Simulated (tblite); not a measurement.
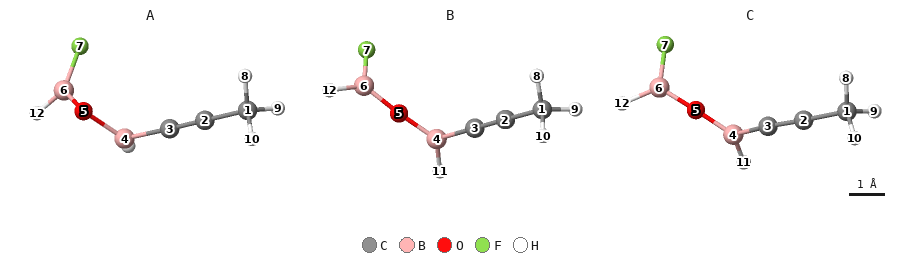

3 geometries from one relaxation of C$_{3}$H$_{5}$B$_{2}$FO, in shuffled order. Style: ball-and-stick. Shown at a tilt.

These are results of GFN2-xTB geometry optimisation, gas phase (tblite), not measurements. 

Question: Order the frames from highest to lowest energy.

Answer: A, C, B. They are steps 0, 23, 93, at +1.945 eV, +0.157 eV relative to the last. H12 moves most after the best rigid fit: 1.53 Å. By element the largest moves are H 1.53 Å, O 1.06 Å, B 0.59 Å, F 0.43 Å, C 0.31 Å. Near-neighbour distances that change, for instance: B4–O5 1.488 → 1.316 Å, O5–B6 1.452 → 1.294 Å, B6–F7 1.467 → 1.341 Å, C1–H8 1.127 → 1.090 Å. Bond angles that change, for instance: B4–O5–B6 107.2° → 175.7°, O5–B6–H12 116.5° → 124.2°, C3–B4–O5 115.1° → 120.7°. After 93 geometry steps the energy has fallen by 1.945 eV. The run took 0.69 s on 1 thread of Arm Neoverse N1, with other jobs on the host.
